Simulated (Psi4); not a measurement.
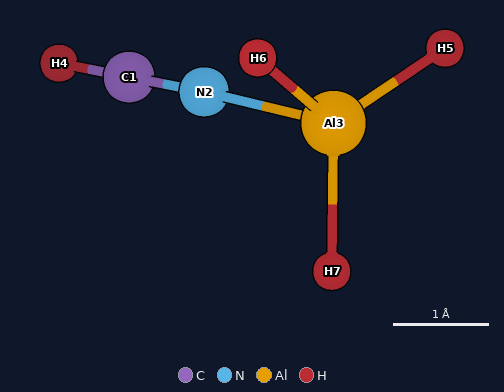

Fig. 1: The structure as given in the input (ball-and-stick view, seen at a tilt; atoms are numbered from 1 in the order of the input). Sticks mark near contacts. Bond lengths as drawn: Al–H 1.56 to 1.57 Å, Al–N 2.00 Å, C–H 1.06 Å and C–N 1.14 Å.

Molecular dynamics, with input and output: CH4AlN (part 1 of 2)

System: CH4AlN.
Method: BLYP/6-31G**, RKS, dispersion D4 (Psi4 1.11).

The geometry comes from this level: GFN2-xTB.

### Output
```
gradient() will perform analytic gradient computation.

   => Loading Basis Set <=

    Name: 6-31G**
    Role: ORBITAL
    Keyword: BASIS

   => BLYP-D4(BJ,EEQ)ATM: Empirical Dispersion <=

        a1 =       0.444889
        a2 =       4.093301
       alp =      16.000000
        s6 =       1.000000
        s8 =       2.340767
        s9 =       1.000000
        ga =       3.000000
        gc =       2.000000
        wf =       6.000000

         ---------------------------------------------------------
                                   SCF
                              RKS Reference
                        1 Threads,   1525 MiB Core
         ---------------------------------------------------------

  ==> Geometry <==

    Molecular point group: c1
    Full point group: C1

    Geometry (in Angstrom), charge = 0, multiplicity = 1:

       Center              X                  Y                   Z               Mass
    ------------   -----------------  -----------------  -----------------  -----------------
         C           -0.773460840446    -1.826010359378     0.304502378567    12.000000000000
         N           -0.313430824047    -0.754213426347     0.121585065320    14.003074004430
         AL           0.512021857939     1.156168618847    -0.190606505032    26.981538530000
         H           -1.379206661322    -2.712692136634     0.387414188242     1.007825032230
         H           -0.478353960366     1.298638871487    -1.597515579573     1.007825032230
         H           -0.425386568775     1.704818127096     1.056224303273     1.007825032230
         H            2.139457622534     0.977533264533    -0.058199853770     1.007825032230

  Running in c1 symmetry.

  Rotational constants: A =      2.03192  B =      0.13927  C =      0.13794 [cm^-1]
  Rotational constants: A =  60915.41179  B =   4175.27610  C =   4135.26401 [MHz]
  Nuclear repulsion =   80.218406824222470

  Charge       = 0
  Multiplicity = 1
  Electrons    = 30
  Nalpha       = 15
  Nbeta        = 15

  ==> Algorithm <==

  SCF Algorithm Type is DF.
  DIIS enabled.
  MOM disabled.
  Fractional occupation disabled.
  Guess Type is SAD.
  Energy threshold   = 1.00e-08
  Density threshold  = 1.00e-08
  Integral threshold = 1.00e-12

  ==> Primary Basis <==

  Basis Set: 6-31G**
    Blend: 6-31G**
    Number of shells: 32
    Number of basis functions: 69
    Number of Cartesian functions: 69
    Spherical Harmonics?: false
    Max angular momentum: 2

  ==> DFT Potential <==

   => LibXC <=

    Version 7.1.2

   => Composite Functional: BLYP-D4BJEEQATM <=

    BLYP GGA Exchange-Correlation Functional

    Deriv               =              1
    GGA                 =           TRUE
    Meta                =          FALSE

    Exchange Hybrid     =          FALSE
    MP2 Hybrid          =          FALSE

   => Exchange Functionals <=

    1.0000     XC_GGA_X_B88

   => Correlation Functionals <=

    1.0000     XC_GGA_C_LYP

   => LibXC Density Thresholds  <==

    XC_GGA_C_LYP:  1.00E-14
    XC_GGA_X_B88:  1.00E-15

   => Molecular Quadrature <=

    Radial Scheme          =       TREUTLER
    Pruning Scheme         =           NONE
    Nuclear Scheme         =       TREUTLER

    Blocking Scheme        =         OCTREE
    BS radius alpha        =              1
    Pruning alpha          =              1
    Radial Points          =             75
    Spherical Points       =            302
    Total Points           =         153146
    Total Blocks           =           1206
    Max Points             =            256
    Max Functions          =             69
    Weights Tolerance      =       1.00E-15

   => Loading Basis Set <=

    Name: (6-31G** AUX)
    Role: JKFIT
    Keyword: DF_BASIS_SCF

  ==> Integral Setup <==

  DFHelper Memory: AOs need 0.016 GiB; user supplied 0.880 GiB.
  SCF_SUBTYPE=INCORE selected. In-core MEM_DF algorithm will be used.
  Using in-core AOs.

  ==> MemDFJK: Density-Fitted J/K Matrices <==

    J tasked:                   Yes
    K tasked:                    No
    wK tasked:                   No
    Memory [MiB]:               901
    Algorithm:                 Core
    Schwarz Cutoff:           1E-12
    Mask sparsity (%):       3.1926
    Fitting Condition:        1E-10

   => Auxiliary Basis Set <=

  Basis Set: (6-31G** AUX)
    Blend: CC-PVDZ-JKFIT
    Number of shells: 120
    Number of basis functions: 392
    Number of Cartesian functions: 392
    Spherical Harmonics?: false
    Max angular momentum: 3

  Cached 100.0% of DFT collocation blocks in 0.238 [GiB].

  Minimum eigenvalue in the overlap matrix is 2.7129835528E-03.
  Reciprocal condition number of the overlap matrix is 4.6132696077E-04.
    Using symmetric orthogonalization.

  ==> Pre-Iterations <==

  SCF Guess: Superposition of Atomic Densities via on-the-fly atomic UHF (no occupation information).

   -------------------------
    Irrep   Nso     Nmo
   -------------------------
     A         69      69
   -------------------------
    Total      69      69
   -------------------------

  ==> Iterations <==

                           Total Energy        Delta E     RMS |[F,P]|

   @DF-RKS iter SAD:  -336.84816179602927   -3.36848e+02   0.00000e+00
   @DF-RKS iter   1:  -337.36246001598386   -5.14298e-01   9.65896e-03 DIIS/ADIIS
   @DF-RKS iter   2:  -336.21799115325734    1.14447e+00   2.20412e-02 DIIS/ADIIS
   @DF-RKS iter   3:  -337.56215113626479   -1.34416e+00   3.66761e-03 DIIS/ADIIS
   @DF-RKS iter   4:  -337.59289078128910   -3.07396e-02   1.19903e-03 DIIS/ADIIS
   @DF-RKS iter   5:  -337.59635969091971   -3.46891e-03   3.25455e-04 DIIS/ADIIS
   @DF-RKS iter   6:  -337.59680614613302   -4.46455e-04   4.23870e-05 DIIS
   @DF-RKS iter   7:  -337.59681360514782   -7.45901e-06   9.18989e-06 DIIS
   @DF-RKS iter   8:  -337.59681394970011   -3.44552e-07   3.00643e-06 DIIS
   @DF-RKS iter   9:  -337.59681398297937   -3.32793e-08   6.85329e-07 DIIS
   @DF-RKS iter  10:  -337.59681398404916   -1.06979e-09   1.98426e-07 DIIS
   @DF-RKS iter  11:  -337.59681398415131   -1.02148e-10   4.32700e-08 DIIS
   @DF-RKS iter  12:  -337.59681398415637   -5.05906e-12   6.48650e-09 DIIS
  Energy and wave function converged.

  ==> Post-Iterations <==

   Electrons on quadrature grid:
      Ntotal   =   30.0000037416 ; deviation = 3.742e-06

    Orbital Energies [Eh]
    ---------------------

    Doubly Occupied:

       1A    -55.434713     2A    -14.120243     3A    -10.047627
       4A     -3.909193     5A     -2.523999     6A     -2.517503
       7A     -2.516237     8A     -0.882600     9A     -0.591756
      10A     -0.456767    11A     -0.368941    12A     -0.368511
      13A     -0.303291    14A     -0.234423    15A     -0.212438

    Virtual:

      16A     -0.088868    17A     -0.078788    18A     -0.009459
      19A      0.023459    20A      0.052929    21A      0.080872
      22A      0.103482    23A      0.120356    24A      0.189542
      25A      0.195828    26A      0.220674    27A      0.282787
      28A      0.426824    29A      0.432601    30A      0.467268
      31A      0.468377    32A      0.552764    33A      0.576390
      34A      0.582170    35A      0.647593    36A      0.741978
      37A      0.761864    38A      0.783951    39A      0.906072
      40A      0.972029    41A      0.992974    42A      1.018646
      43A      1.225138    44A      1.304566    45A      1.344357
      46A      1.402249    47A      1.404092    48A      1.439476
      49A      1.796309    50A      1.798191    51A      1.965168
      52A      1.983754    53A      1.998838    54A      2.017091
      55A      2.080330    56A      2.091666    57A      2.107217
      58A      2.122781    59A      2.160357    60A      2.301051
      61A      2.507287    62A      2.539010    63A      2.595009
      64A      2.681967    65A      2.692529    66A      2.781584
      67A      3.390649    68A      3.701113    69A      4.491190

    Final Occupation by Irrep:
              A
    DOCC [    15 ]
    NA   [    15 ]
    NB   [    15 ]

  @DF-RKS Final Energy:  -337.59681398415637

   => Energetics <=

    Nuclear Repulsion Energy =             80.2184068242224697
    One-Electron Energy =                -623.5421579824990204
    Two-Electron Energy =                 237.9589159862784982
    DFT Exchange-Correlation Energy =     -32.2241707147925567
    Empirical Dispersion Energy =          -0.0078080973658130
    VV10 Nonlocal Energy =                  0.0000000000000000
    Total Energy =                       -337.5968139841563698

Computation Completed

Properties will be evaluated at   0.000000,   0.000000,   0.000000 [a0]

Properties computed using the SCF density matrix

 Multipole Moments:

 ------------------------------------------------------------------------------------
     Multipole            Electronic (a.u.)      Nuclear  (a.u.)        Total (a.u.)
 ------------------------------------------------------------------------------------

 L = 1.  Multiply by 2.5417464519 to convert [e a0] to [Debye]
 Dipole X            :         -0.0234411           -0.6084658           -0.6319068
 Dipole Y            :         -2.1730098            0.1189281           -2.0540817
 Dipole Z            :          0.3101304           -0.0223966            0.2877338
 Magnitude           :                                                    2.1682594

 ------------------------------------------------------------------------------------

	total time  =          3 seconds =       0.05 minutes

         ------------------------------------------------------------
                                   SCF GRAD
         ------------------------------------------------------------

  ==> Geometry <==

    Molecular point group: c1
    Full point group: C1

    Geometry (in Angstrom), charge = 0, multiplicity = 1:

       Center              X                  Y                   Z               Mass
    ------------   -----------------  -----------------  -----------------  -----------------
         C           -0.773460840446    -1.826010359378     0.304502378567    12.000000000000
         N           -0.313430824047    -0.754213426347     0.121585065320    14.003074004430
         AL           0.512021857939     1.156168618847    -0.190606505032    26.981538530000
         H           -1.379206661322    -2.712692136634     0.387414188242     1.007825032230
         H           -0.478353960366     1.298638871487    -1.597515579573     1.007825032230
         H           -0.425386568775     1.704818127096     1.056224303273     1.007825032230
         H            2.139457622534     0.977533264533    -0.058199853770     1.007825032230

  Nuclear repulsion =   80.218406824222470

  ==> Basis Set <==

  Basis Set: 6-31G**
    Blend: 6-31G**
    Number of shells: 32
    Number of basis functions: 69
    Number of Cartesian functions: 69
    Spherical Harmonics?: false
    Max angular momentum: 2

  ==> DFJKGrad: Density-Fitted SCF Gradients <==

    Gradient:                    1
    J tasked:                  Yes
    K tasked:                   No
    wK tasked:                  No
    Integrals threads:           1
    Memory [MiB]:             1144
    Schwarz Cutoff:          1E-12
    Fitting Condition:       1E-10

   => Auxiliary Basis Set <=

  Basis Set: (6-31G** AUX)
    Blend: CC-PVDZ-JKFIT
    Number of shells: 120
    Number of basis functions: 392
    Number of Cartesian functions: 392
    Spherical Harmonics?: false
    Max angular momentum: 3

  ==> DFT Potential <==

   => LibXC <=

    Version 7.1.2

   => Composite Functional: BLYP-D4BJEEQATM <=

    BLYP GGA Exchange-Correlation Functional

    Deriv               =              1
    GGA                 =           TRUE
    Meta                =          FALSE

    Exchange Hybrid     =          FALSE
    MP2 Hybrid          =          FALSE

   => Exchange Functionals <=

    1.0000     XC_GGA_X_B88

   => Correlation Functionals <=

    1.0000     XC_GGA_C_LYP

   => LibXC Density Thresholds  <==

    XC_GGA_C_LYP:  1.00E-14
    XC_GGA_X_B88:  1.00E-15

   => Molecular Quadrature <=

    Radial Scheme          =       TREUTLER
    Pruning Scheme         =           NONE
    Nuclear Scheme         =       TREUTLER

    Blocking Scheme        =         OCTREE
    BS radius alpha        =              1
    Pruning alpha          =              1
    Radial Points          =             75
    Spherical Points       =            302
    Total Points           =         153146
    Total Blocks           =           1206
    Max Points             =            256
    Max Functions          =             69
    Weights Tolerance      =       1.00E-15

  -Total Gradient:
     Atom            X                  Y                   Z
    ------   -----------------  -----------------  -----------------
       1       -0.005775448181    -0.036878058092     0.009072709004
       2        0.003105287346     0.035481245962    -0.006613245653
       3        0.025848865947     0.000378280170     0.004315950410
       4       -0.003294371300     0.002531532903    -0.001965585235
       5       -0.019818736963    -0.000025834233    -0.012702542919
       6       -0.011391393125    -0.000777206013     0.004494917315
       7        0.011324551453    -0.000698993008     0.003389183769

	total time  =          0 seconds =       0.00 minutes
```

### Standard output
```
step   0  Epot   -9186.679430  Ekin  0.653512  Etot   -9186.025918 eV  T   722.3 K
step   1  Epot   -9186.687511  Ekin  0.661597  Etot   -9186.025914 eV  T   731.2 K
step   2  Epot   -9186.691498  Ekin  0.665613  Etot   -9186.025885 eV  T   735.6 K
step   3  Epot   -9186.691533  Ekin  0.665675  Etot   -9186.025859 eV  T   735.7 K
step   4  Epot   -9186.687965  Ekin  0.662139  Etot   -9186.025826 eV  T   731.8 K
step   5  Epot   -9186.681315  Ekin  0.655527  Etot   -9186.025789 eV  T   724.5 K
step   6  Epot   -9186.672201  Ekin  0.646450  Etot   -9186.025751 eV  T   714.5 K
step   7  Epot   -9186.661262  Ekin  0.635547  Etot   -9186.025715 eV  T   702.4 K
step   8  Epot   -9186.649104  Ekin  0.623419  Etot   -9186.025684 eV  T   689.0 K
step   9  Epot   -9186.636254  Ekin  0.610594  Etot   -9186.025660 eV  T   674.8 K
step  10  Epot   -9186.623137  Ekin  0.597494  Etot   -9186.025643 eV  T   660.3 K
step  11  Epot   -9186.610055  Ekin  0.584422  Etot   -9186.025633 eV  T   645.9 K
step  12  Epot   -9186.597187  Ekin  0.571557  Etot   -9186.025630 eV  T   631.7 K
step  13  Epot   -9186.584597  Ekin  0.558966  Etot   -9186.025632 eV  T   617.8 K
step  14  Epot   -9186.572245  Ekin  0.546608  Etot   -9186.025638 eV  T   604.1 K
step  15  Epot   -9186.560007  Ekin  0.534362  Etot   -9186.025646 eV  T   590.6 K
step  16  Epot   -9186.547700  Ekin  0.522045  Etot   -9186.025654 eV  T   577.0 K
step  17  Epot   -9186.535104  Ekin  0.509443  Etot   -9186.025661 eV  T   563.0 K
step  18  Epot   -9186.521999  Ekin  0.496334  Etot   -9186.025665 eV  T   548.5 K
step  19  Epot   -9186.508188  Ekin  0.482524  Etot   -9186.025664 eV  T   533.3 K
step  20  Epot   -9186.493532  Ekin  0.467874  Etot   -9186.025657 eV  T   517.1 K
step  21  Epot   -9186.477982  Ekin  0.452338  Etot   -9186.025644 eV  T   499.9 K
step  22  Epot   -9186.461608  Ekin  0.435985  Etot   -9186.025623 eV  T   481.8 K
```

The Psi4 run behind this (7 atoms in its input) took 2.3 min on one thread of AMD EPYC 9R45 (Zen 5). The host was shared with other jobs.
